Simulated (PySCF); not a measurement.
```json
{"atom": "C", "x (Å)": "2.4859", "y (Å)": "-0.4738", "z (Å)": "0.4257"}
{"atom": "C", "x (Å)": "1.0307", "y (Å)": "-0.7776", "z (Å)": "0.1921"}
{"atom": "P", "x (Å)": "0.6843", "y (Å)": "-2.4974", "z (Å)": "0.1754"}
{"atom": "C", "x (Å)": "-1.0278", "y (Å)": "-2.4959", "z (Å)": "-0.0899"}
{"atom": "C", "x (Å)": "-1.7712", "y (Å)": "-1.3597", "z (Å)": "-0.2777"}
{"atom": "C", "x (Å)": "-1.2512", "y (Å)": "-0.0621", "z (Å)": "-0.2490"}
{"atom": "C", "x (Å)": "-2.2127", "y (Å)": "0.9989", "z (Å)": "-0.5510"}
{"atom": "O", "x (Å)": "-3.4072", "y (Å)": "0.8572", "z (Å)": "-0.6449"}
{"atom": "C", "x (Å)": "0.1004", "y (Å)": "0.2374", "z (Å)": "0.0118"}
{"atom": "Si", "x (Å)": "0.6147", "y (Å)": "2.0699", "z (Å)": "0.1742"}
{"atom": "H", "x (Å)": "2.8764", "y (Å)": "0.1954", "z (Å)": "-0.3386"}
{"atom": "H", "x (Å)": "2.6310", "y (Å)": "-0.0021", "z (Å)": "1.3967"}
{"atom": "H", "x (Å)": "3.0678", "y (Å)": "-1.3949", "z (Å)": "0.4084"}
{"atom": "H", "x (Å)": "-1.5194", "y (Å)": "-3.4600", "z (Å)": "-0.1291"}
{"atom": "H", "x (Å)": "-2.8342", "y (Å)": "-1.4409", "z (Å)": "-0.4694"}
{"atom": "H", "x (Å)": "-1.7523", "y (Å)": "1.9921", "z (Å)": "-0.7250"}
{"atom": "H", "x (Å)": "1.9254", "y (Å)": "2.2084", "z (Å)": "0.8071"}
{"atom": "H", "x (Å)": "-0.3330", "y (Å)": "2.7655", "z (Å)": "1.0454"}
{"atom": "H", "x (Å)": "0.6824", "y (Å)": "2.6488", "z (Å)": "-1.1696"}
```

Geometry: GFN2-xTB.

Computed with PBE0/pcSseg-1, SCF density, gas phase, non-relativistic (PySCF 2.14.0).

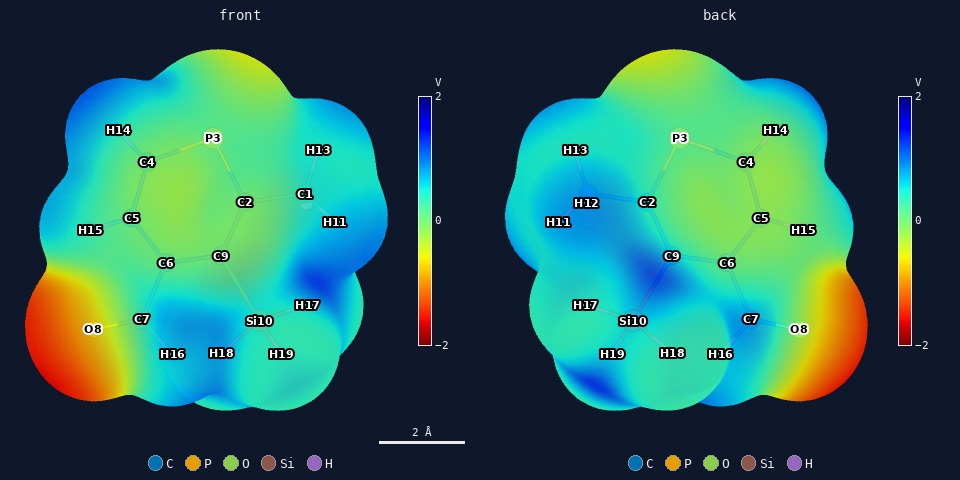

C$_{7}$H$_{9}$OPSi (SMILES Cc1pccc(C=O)c1[SiH3]). The electrostatic potential painted on the density surface at 0.002 e/bohr³, seen from the front and from behind; the colour scale runs from red (negative) to blue (positive).

Which sites attract a positive test charge, and which a negative one?

Answer. A positive charge is drawn to the negative regions and a negative charge to the positive ones. The most negative region (about −1.6 V, or −37 kcal/mol for a unit charge) lies over O8, the most positive (about +1.3 V, or +30 kcal/mol for a unit charge) over Si10. O8 is a likely acceptor of a hydrogen bond.

Time and hardware: the PBE0/pcSseg-1 NMR shielding run behind this (19 atoms in its input) took 2.8 min (wall time) on one thread (processor not recorded).
